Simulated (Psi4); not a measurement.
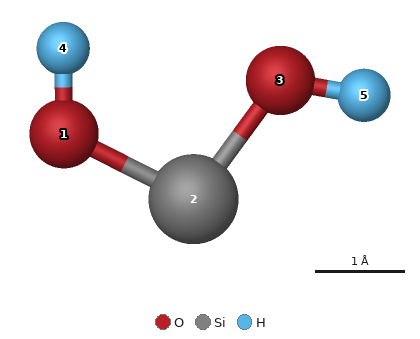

**Figure 1.** The structure as given in the input (ball-and-stick view, seen on its broad side; atoms are numbered from 1 in the order of the input).

# Run report: SiH2O2, excited-state calculation

System: SiH2O2, SMILES O[Si]O.
Method: TDDFT (PBE)/6-31+G*, RKS (Psi4 1.11).

The geometry comes from this level: PBE0-D4/def2-TZVP.

Input (h2o2si.py)
```python
import psi4

psi4.set_memory(1600000000)
psi4.set_num_threads(1)
psi4.core.set_output_file('run.log', False)

with open('h2o2si.xyz') as f:
    atoms = ''.join(f.readlines()[2:])
geom = psi4.geometry('0 1\n' + atoms + 'symmetry c1\nno_reorient\nno_com')

psi4.set_options(dict(basis='6-31+G*', scf_type='pk', tdscf_states=5, tdscf_tda=False, dft_nuclear_scheme='becke'))

result, w = psi4.energy('td-pbe', return_wfn=True)
print('E =', round(result, 9))
for k, v in sorted(psi4.core.scalar_variables().items()):
    print(f'{k:45s} {v:18.10f}')
```

File h2o2si.xyz
```
5
H2O2Si
O     -1.443200    -0.105600    -0.275000
Si    -0.212000    -0.791300     0.567700
O      1.036000     0.187500     0.068600
H     -1.231900     0.648900    -0.836100
H      1.901100    -0.013100     0.433400
```

Hardware: 1 thread of AMD EPYC (Zen 4), 64 GiB of memory available, shared host.

Command:
```bash
python h2o2si.py
```

The program's output
```
=> Loading Basis Set <=

    Name: 6-31+G*
    Role: ORBITAL
    Keyword: BASIS

         ---------------------------------------------------------
                                   SCF
                              RKS Reference
                        1 Threads,   1525 MiB Core
         ---------------------------------------------------------

  ==> Geometry <==

    Molecular point group: c1
    Full point group: C1

    Geometry (in Angstrom), charge = 0, multiplicity = 1:

       Center              X                  Y                   Z               Mass
    ------------   -----------------  -----------------  -----------------  -----------------
         O           -1.443200000000    -0.105600000000    -0.275000000000    15.994914619570
         SI          -0.212000000000    -0.791300000000     0.567700000000    27.976926534650
         O            1.036000000000     0.187500000000     0.068600000000    15.994914619570
         H           -1.231900000000     0.648900000000    -0.836100000000     1.007825032230
         H            1.901100000000    -0.013100000000     0.433400000000     1.007825032230

  Running in c1 symmetry.

  Rotational constants: A =      0.61339  B =      0.28419  C =      0.19426 [cm^-1]
  Rotational constants: A =  18389.08216  B =   8519.66727  C =   5823.84915 [MHz]
  Nuclear repulsion =  103.646253627355790

  Charge       = 0
  Multiplicity = 1
  Electrons    = 32
  Nalpha       = 16
  Nbeta        = 16

  ==> Algorithm <==

  SCF Algorithm Type is PK.
  DIIS enabled.
  MOM disabled.
  Fractional occupation disabled.
  Guess Type is SAD.
  Energy threshold   = 1.00e-06
  Density threshold  = 1.00e-06
  Integral threshold = 1.00e-12

  ==> Primary Basis <==

  Basis Set: 6-31+G*
    Blend: 6-31+G*
    Number of shells: 30
    Number of basis functions: 65
    Number of Cartesian functions: 65
    Spherical Harmonics?: false
    Max angular momentum: 2

  ==> DFT Potential <==

   => LibXC <=

    Version 7.1.2

   => Composite Functional: PBE <=

    PBE GGA Exchange-Correlation Functional

    Deriv               =              1
    GGA                 =           TRUE
    Meta                =          FALSE

    Exchange Hybrid     =          FALSE
    MP2 Hybrid          =          FALSE

   => Exchange Functionals <=

    1.0000     XC_GGA_X_PBE

   => Correlation Functionals <=

    1.0000     XC_GGA_C_PBE

   => LibXC Density Thresholds  <==

    XC_GGA_C_PBE:  1.00E-12
    XC_GGA_X_PBE:  1.00E-15

   => Molecular Quadrature <=

    Radial Scheme          =       TREUTLER
    Pruning Scheme         =           NONE
    Nuclear Scheme         =          BECKE

    Blocking Scheme        =         OCTREE
    BS radius alpha        =              1
    Pruning alpha          =              1
    Radial Points          =             75
    Spherical Points       =            302
    Total Points           =         109486
    Total Blocks           =            866
    Max Points             =            256
    Max Functions          =             64
    Weights Tolerance      =       1.00E-15

  ==> Integral Setup <==

  Using in-core PK algorithm.
   Calculation information:
      Number of atoms:                   5
      Number of AO shells:              30
      Number of primitives:             71
      Number of atomic orbitals:        65
      Number of basis functions:        65

      Integral cutoff                 1.00e-12
      Number of threads:                 1

  Performing in-core PK
  Using 4603170 doubles for integral storage.
  We computed 106372 shell quartets total.
  Whereas there are 108345 unique shell quartets.

  ==> DiskJK: Disk-Based J/K Matrices <==

    J tasked:                  Yes
    K tasked:                   No
    wK tasked:                  No
    Memory [MiB]:              954
    Schwarz Cutoff:          1E-12

  Cached 100.0% of DFT collocation blocks in 0.186 [GiB].

  Minimum eigenvalue in the overlap matrix is 1.6076856317E-03.
  Reciprocal condition number of the overlap matrix is 2.0856963291E-04.
    Using symmetric orthogonalization.

  ==> Pre-Iterations <==

  SCF Guess: Superposition of Atomic Densities via on-the-fly atomic UHF (no occupation information).

   -------------------------
    Irrep   Nso     Nmo
   -------------------------
     A         65      65
   -------------------------
    Total      65      65
   -------------------------

  ==> Iterations <==

                        Total Energy        Delta E     RMS |[F,P]|

   @RKS iter SAD:  -440.41191833527228   -4.40412e+02   0.00000e+00
   @RKS iter   1:  -440.43832405528156   -2.64057e-02   1.64509e-02 ADIIS/DIIS
   @RKS iter   2:  -437.87225523341323    2.56607e+00   3.87417e-02 ADIIS/DIIS
   @RKS iter   3:  -440.85522510695296   -2.98297e+00   3.78846e-03 ADIIS/DIIS
   @RKS iter   4:  -440.87443446407360   -1.92094e-02   1.43682e-03 ADIIS/DIIS
   @RKS iter   5:  -440.87785810527521   -3.42364e-03   8.47238e-04 ADIIS/DIIS
   @RKS iter   6:  -440.87905174848595   -1.19364e-03   1.83606e-04 ADIIS/DIIS
   @RKS iter   7:  -440.87911159970241   -5.98512e-05   3.98093e-05 DIIS
   @RKS iter   8:  -440.87911429762704   -2.69792e-06   5.27098e-06 DIIS
   @RKS iter   9:  -440.87911434711248   -4.94854e-08   8.58855e-07 DIIS
  Energy and wave function converged.

  ==> Post-Iterations <==

   Electrons on quadrature grid:
      Ntotal   =   31.9999789610 ; deviation = -2.104e-05

    Orbital Energies [Eh]
    ---------------------

    Doubly Occupied:

       1A    -65.463831     2A    -18.804857     3A    -18.797694
       4A     -5.089002     5A     -3.503233     6A     -3.501165
       7A     -3.496681     8A     -0.949979     9A     -0.924358
      10A     -0.525301    11A     -0.484482    12A     -0.362410
      13A     -0.334491    14A     -0.323753    15A     -0.293711
      16A     -0.224013

    Virtual:

      17A     -0.076440    18A     -0.028147    19A     -0.016173
      20A      0.026066    21A      0.044232    22A      0.064204
      23A      0.074347    24A      0.109007    25A      0.121885
      26A      0.158056    27A      0.158105    28A      0.166229
      29A      0.179300    30A      0.213951    31A      0.237758
      32A      0.281583    33A      0.307338    34A      0.338143
      35A      0.362148    36A      0.387232    37A      0.404807
      38A      0.566430    39A      0.579460    40A      0.589579
      41A      0.784631    42A      0.909614    43A      0.965005
      44A      0.984716    45A      1.081276    46A      1.087566
      47A      1.110721    48A      1.122139    49A      1.208044
      50A      1.243833    51A      1.424827    52A      1.469026
      53A      1.638286    54A      1.651118    55A      1.717189
      56A      1.817315    57A      1.844233    58A      1.871314
      59A      2.301681    60A      2.377670    61A      2.506245
      62A      2.624124    63A      2.920529    64A      3.775003
      65A      3.900711

    Final Occupation by Irrep:
              A
    DOCC [    16 ]
    NA   [    16 ]
    NB   [    16 ]

  @RKS Final Energy:  -440.87911434711248

   => Energetics <=

    Nuclear Repulsion Energy =            103.6462536273557902
    One-Electron Energy =                -815.5166983147947803
    Two-Electron Energy =                 309.4934601517005603
    DFT Exchange-Correlation Energy =     -38.5021298113740400
    Empirical Dispersion Energy =           0.0000000000000000
    VV10 Nonlocal Energy =                  0.0000000000000000
    Total Energy =                       -440.8791143471124769

Computation Completed

Properties will be evaluated at   0.000000,   0.000000,   0.000000 [a0]

Properties computed using the SCF density matrix

 Multipole Moments:

 ------------------------------------------------------------------------------------
     Multipole            Electronic (a.u.)      Nuclear  (a.u.)        Total (a.u.)
 ------------------------------------------------------------------------------------

 L = 1.  Multiply by 2.5417464519 to convert [e a0] to [Debye]
 Dipole X            :         11.2370028          -10.5000742            0.7369286
 Dipole Y            :         18.7407492          -18.4951275            0.2456217
 Dipole Z            :        -11.1642759           11.1378568           -0.0264190
 Magnitude           :                                                    0.7772334

 ------------------------------------------------------------------------------------

	total time  =          3 seconds =       0.05 minutes

******************************************************************************************
**********                               WARNING                                **********
**********       The names of excited state variables changed between 1.5       **********
**********     and 1.6. For a quick solution, remove the symmetry specifier     **********
**********   from the variable name. For full details, see 'Notes on Psivars'   **********
**********                        in the documentation.                         **********
******************************************************************************************

         ---------------------------------------------------------
                         TDSCF excitation energies
         ---------------------------------------------------------

  ==> Options <==

     Residual threshold  : 1.0000e-04
     Initial guess       : denominators
     Reference           : RHF
     Solver type         : RPA (Hamiltonian)

  ==> Requested Excitations <==

      5 singlet states with A symmetry

  ==> Seeking the lowest 5 singlet states with A symmetry

                        Generalized Hamiltonian Solver

  ==> Options <==

    Max number of iterations        = 60
    Eigenvector tolerance           = 1.0000e-04
    Max number of expansion vectors = 1000

  => Iterations <=
                              Max[D[value]]     Max[|R|]   # vectors
  HamiltonianSolver iter   1:   2.59615e-01  1.48823e-01     20
  HamiltonianSolver iter   2:   7.89973e-03  9.20122e-02     25
  HamiltonianSolver iter   3:   2.93000e-03  3.75772e-02     35
  HamiltonianSolver iter   4:   2.64111e-04  1.14995e-02     45
  HamiltonianSolver iter   5:   1.68641e-05  4.89072e-03     55
  HamiltonianSolver iter   6:   2.34533e-06  1.97550e-03     65
  HamiltonianSolver iter   7:   4.51336e-07  6.05179e-04     75
  HamiltonianSolver iter   8:   4.37181e-08  2.09777e-04     81
  HamiltonianSolver iter   9:   4.89614e-09  9.68248e-05     83      Converged

******************************************************************************************
**********                               WARNING                                **********
**********  Length-gauge rotatory strengths are **NOT** gauge-origin invariant  **********
******************************************************************************************

                                    Excitation Energy         Total Energy        Oscillator Strength             Rotatory Strength
     #   Sym: GS->ES (Trans)        au              eV              au          au (length)    au (velocity)    au (length)    au (velocity)
    ---- -------------------- --------------- --------------- --------------- --------------- --------------- --------------- ---------------
     1        A->A (1 A)       0.18313         4.98317        -440.69599       0.1268          0.1202         -0.0000          0.0000
     2        A->A (1 A)       0.20924         5.69380        -440.66987       0.1041          0.1114          0.0001         -0.0000
     3        A->A (1 A)       0.21853         5.94642        -440.66059       0.1307          0.1452          0.0000          0.0000
     4        A->A (1 A)       0.24545         6.67904        -440.63366       0.1121          0.1109         -0.0003         -0.0002
     5        A->A (1 A)       0.25164         6.84740        -440.62748       0.0077          0.0122          0.0003          0.0003

Contributing excitations and de-excitations
Only contributions with abs(coeff) > 1.00e-01 will be printed:

Excited State    1 (1 A):   0.18313 au   248.81 nm f = 0.1268
  Sums of squares: Xssq =  1.015268e+00; Yssq =  1.526790e-02; Xssq - Yssq =  1.000000e+00
     12a  ->  17a    -0.134687 ( 1.814%)
     16a  ->  17a     0.982647 (96.559%)
     16a  ->  21a    -0.117821 ( 1.388%)
     16a  <-  17a    -0.105649 ( 1.116%)

Excited State    2 (1 A):   0.20924 au   217.75 nm f = 0.1041
  Sums of squares: Xssq =  1.002719e+00; Yssq =  2.719382e-03; Xssq - Yssq =  1.000000e+00
     15a  ->  17a     0.136268 ( 1.857%)
     16a  ->  18a    -0.958716 (91.914%)
     16a  ->  19a     0.151996 ( 2.310%)
     16a  ->  22a     0.153792 ( 2.365%)

Excited State    3 (1 A):   0.21853 au   208.50 nm f = 0.1307
  Sums of squares: Xssq =  1.001780e+00; Yssq =  1.780229e-03; Xssq - Yssq =  1.000000e+00
     15a  ->  17a    -0.258697 ( 6.692%)
     16a  ->  18a     0.101634 ( 1.033%)
     16a  ->  19a     0.941786 (88.696%)
     16a  ->  20a     0.127246 ( 1.619%)

Excited State    4 (1 A):   0.24545 au   185.63 nm f = 0.1121
  Sums of squares: Xssq =  1.006563e+00; Yssq =  6.562776e-03; Xssq - Yssq =  1.000000e+00
     14a  ->  18a     0.110069 ( 1.212%)
     15a  ->  17a    -0.888500 (78.943%)
     16a  ->  18a    -0.117499 ( 1.381%)
     16a  ->  19a    -0.171544 ( 2.943%)
     16a  ->  20a    -0.331880 (11.014%)
     16a  ->  22a     0.147496 ( 2.175%)

Excited State    5 (1 A):   0.25164 au   181.07 nm f = 0.0077
  Sums of squares: Xssq =  1.000509e+00; Yssq =  5.094086e-04; Xssq - Yssq =  1.000000e+00
     14a  ->  17a    -0.991585 (98.324%)

******************************************************************************************
**********                               WARNING                                **********
**********       The names of excited state variables changed between 1.5       **********
**********     and 1.6. For a quick solution, remove the symmetry specifier     **********
**********   from the variable name. For full details, see 'Notes on Psivars'   **********
**********                        in the documentation.                         **********
******************************************************************************************
```

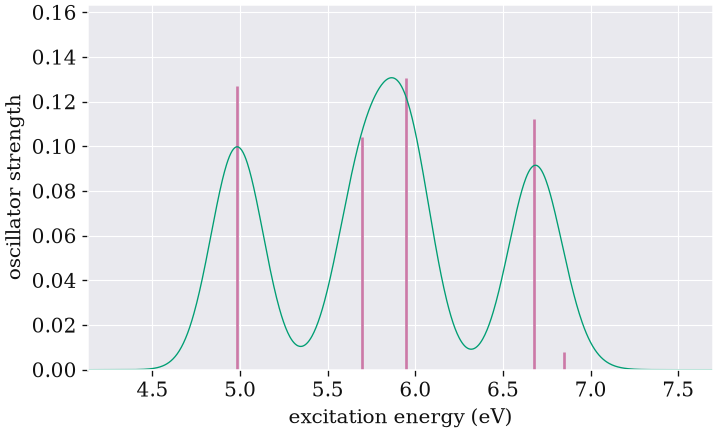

**Figure 2.** Computed excitations as sticks (degenerate states added up, dark ones marked on the axis), with a Gaussian envelope of 0.35 eV full width at half maximum, scaled to the tallest. Of the 5 states the lowest lies at 4.98 eV (f = 0.127); the strongest line is at 5.95 eV, or 209 nm (f = 0.131).

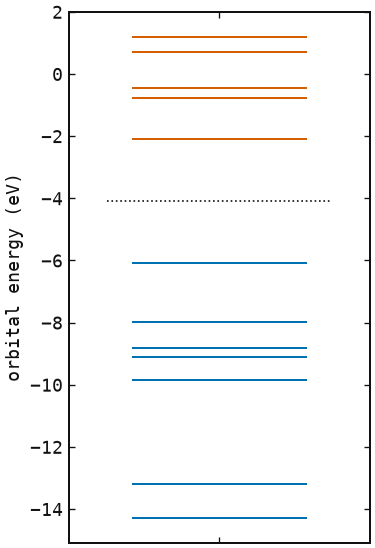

**Figure 3.** Orbital energies near the frontier; the dotted line parts filled from empty levels, and levels within 0.02 eV of each other stand side by side. Highest filled −6.10 eV, lowest empty −2.08 eV, 4.02 eV apart.

Summary

- outcome: converged
- total energy: −440.879114 hartree
- basis functions: 65
- HOMO: −6.10 eV
- LUMO: −2.08 eV
- dipole moment: 1.98 D
- lowest excitation: 4.98 eV
- wall time: 17 s
- peak memory: 0.44 GiB

Notes

Settings chosen away from the usual ones: dft_nuclear_scheme set to becke.
